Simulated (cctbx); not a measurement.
# Bonding in the diffraction of TiPd

TiPd (space group Pm3̄m, No. 221), with a = 3.175 Å. Static structure factors of the conventional cell, from a PBE density from GPAW (a 450 eV cutoff and 7 × 7 × 7 k-points), are set against those of free spherical atoms at the same places. The geometry is the one relaxed with PBE.

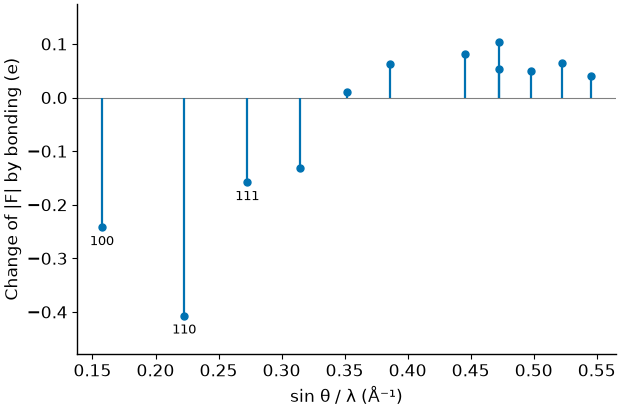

Among the reflections shown the largest change is on 110: |F| goes from 51.16 to 50.75 e, a change of −0.8 %. Past 0.35 Å⁻¹ no reflection shown changes by more than 0.11 e. The outer electrons, which bonding moves, are spread out in space, so they scatter to low angles; the compact cores rule the rest.

The run says nothing on whether this crystal structure is the stable one.

Values given without a source come from calculations.

Wall times in the study that this comes from, which may hold more runs than are used here (TiPd), on shared hosts:

| program | run | level | atoms | k-mesh | cutoff | hardware | wall time |
| --- | --- | --- | --- | --- | --- | --- | --- |
| GPAW | SCF and density | PBE | 2 | 7×7×7 | 450 eV | 4 MPI ranks of Arm Neoverse V2 | 5 s |
| cctbx | structure factors | – | – | – | – | 1 thread of Arm Neoverse V2 | 0.23 s |

Each time is that of one step. Some steps read the files of earlier runs, which need not all be listed here.
